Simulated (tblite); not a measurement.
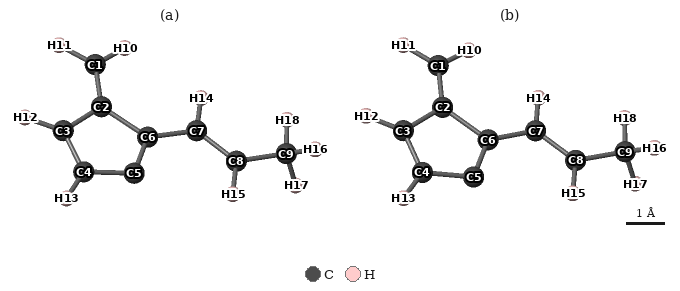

The structure of C9H9 (multiplicity 2) before (left) and after (right) a relaxation, at one scale.

The picture is a ball-and-stick view, seen at a tilt.

Method: GFN2-xTB geometry optimisation, gas phase in tblite. 

Summarise the run.

The largest moves after the best rigid fit, 0.12 Å, are those of H10 and H11. By element the largest moves are H 0.12 Å, C 0.12 Å. Near-neighbour distances that change, for instance: C5–C6 1.303 → 1.345 Å, C2–C6 1.477 → 1.496 Å, C4–C5 1.417 → 1.434 Å, C1–H11 1.095 → 1.078 Å. Bond angles that change, for instance: C2–C6–C7 131.0° → 125.2°, C5–C6–C7 126.4° → 130.3°, C4–C5–C6 116.1° → 113.1°. Over 48 geometry steps the energy falls by 15.3 kJ/mol. The run took 0.32 s on 1 thread of Arm Neoverse V1, with other jobs on the host.
